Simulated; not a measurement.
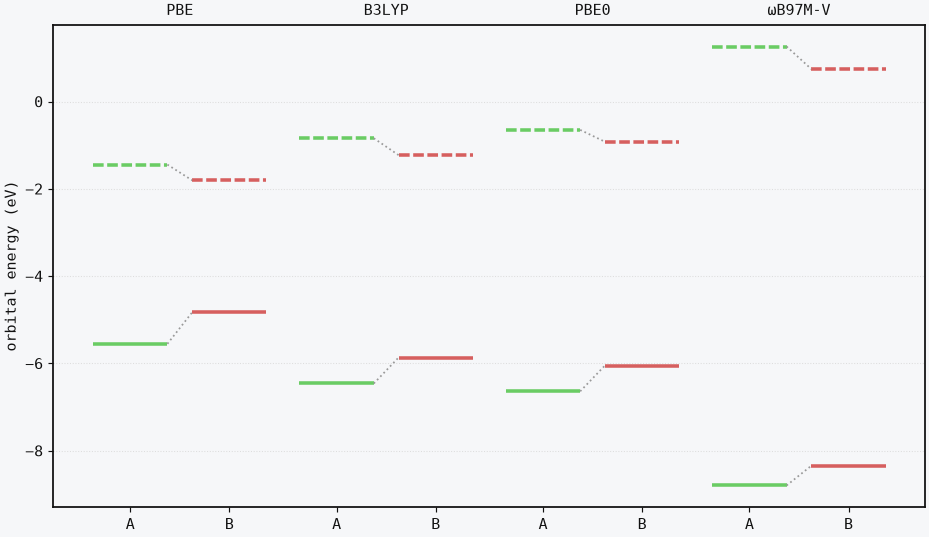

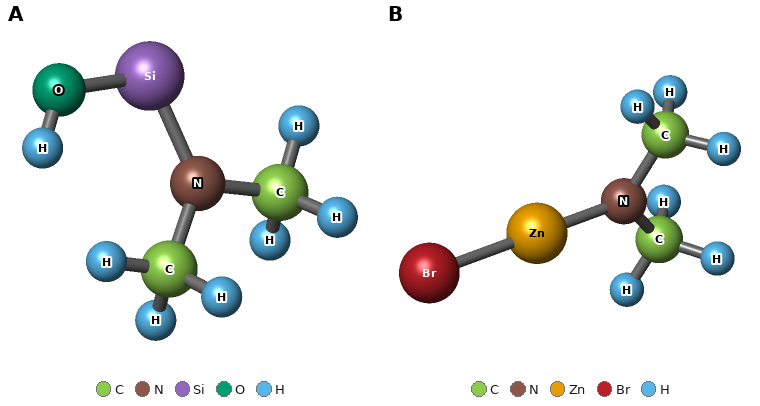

One change: A, C₂H₇NOSi (SMILES CN(C)[Si]O), becomes B, C₂H₆BrNZn (SMILES C[N](C)[Zn][Br]). SiHO (bound through Si) on N is replaced by ZnBr (bound through Zn). HOMO (solid) and LUMO (dashed) computed in def2-TZVPP at PBE0-D4/def2-TZVP geometries, both minima by their frequencies, gas phase. Empty levels above zero depend strongly on the basis.

What does the change do to HOMO and LUMO?

Answer. PBE: the HOMO rises by 0.72 eV, the LUMO falls by 0.36 eV, and the separation goes from 4.11 to 3.02 eV. B3LYP: the HOMO rises by 0.60 eV, the LUMO falls by 0.39 eV, and the separation goes from 5.62 to 4.64 eV. PBE0: the HOMO rises by 0.59 eV, the LUMO falls by 0.27 eV, and the separation goes from 5.99 to 5.13 eV. ωB97M-V: the HOMO rises by 0.45 eV, the LUMO falls by 0.52 eV, and the separation goes from 10.06 to 9.09 eV.

Do the functionals agree on the effect?

Answer. They agree on the direction for both levels; the HOMO shift lies between 0.45 and 0.72 eV and the LUMO shift between −0.52 and −0.27 eV, while the separations themselves differ by up to 6.1 eV between functionals.

Known limits of this run: one conformer of each flexible molecule.
